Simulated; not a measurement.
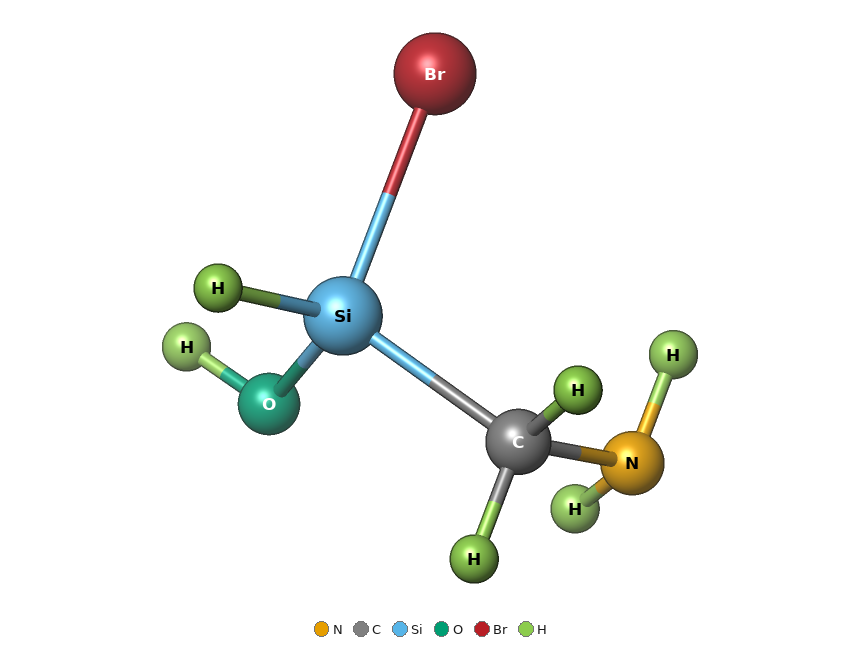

Source: calculation with the program.

Rendered structure (ball-and-stick style). Every bond is drawn as one stick, whatever its order.

Question: Count the atoms of each element.

Answer: CH₆BrNOSi, 11 atoms: 1 carbon, 6 hydrogen, 1 bromine, 1 nitrogen, 1 oxygen and 1 silicon.

Question: Count the bonded pairs by element.

Answer: 2 N–H, 2 C–H, 1 C–N, 1 C–Si, 1 O–Si, 1 Br–Si, 1 Si–H, 1 O–H.

Question: What is its SMILES?

Answer: NC[Si@H](O)Br

Run time: the run behind this (11 atoms in its input) needed 42 s of wall time on 2 threads of AMD EPYC 7R13. The host was shared with other jobs. The program was a development build.
